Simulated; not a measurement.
# Tl₂S: a phonon dispersion with imaginary modes

Tl₂S (space group Pn3̄m, No. 224); a = 6.637 Å. The phonons were computed with PBEsol by linear response on a 2 × 2 × 2 mesh of wavevectors (a plane-wave cutoff of 420 eV and 6 × 6 × 6 k-points), at the computed lattice constants.

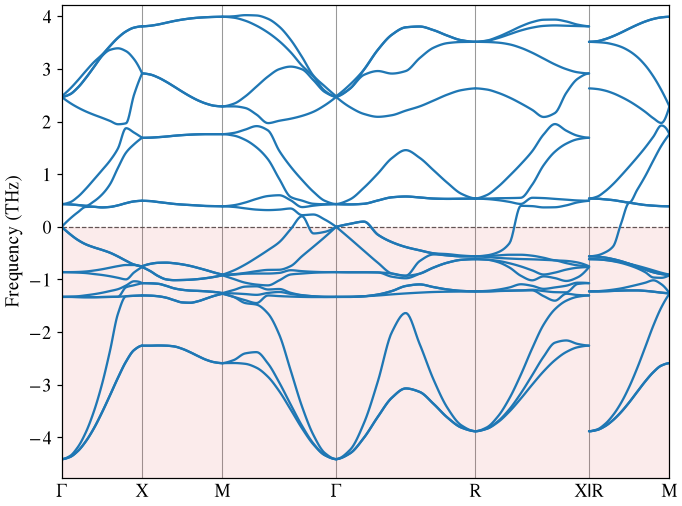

What lies below zero in the plot are imaginary frequencies. 11 branches dip below zero; the softest mode has 4.41i THz, at Γ. In the harmonic approximation the energy therefore falls when the atoms are displaced along that mode, so this structure of Tl₂S isn't a minimum of the energy with PBEsol. Interpolated over the whole Brillouin zone, roughly 56 % of the modes are imaginary.

The structure was drawn up for calculations; no measured crystal of this kind stands behind it.

Run time: 4.4 min on 8 threads of Arm Neoverse N1, shared host (DFPT phonons, PBEsol, Tl2S, 6 atoms, k-mesh 6×6×6, cutoff 420 eV, q-mesh 2×2×2).
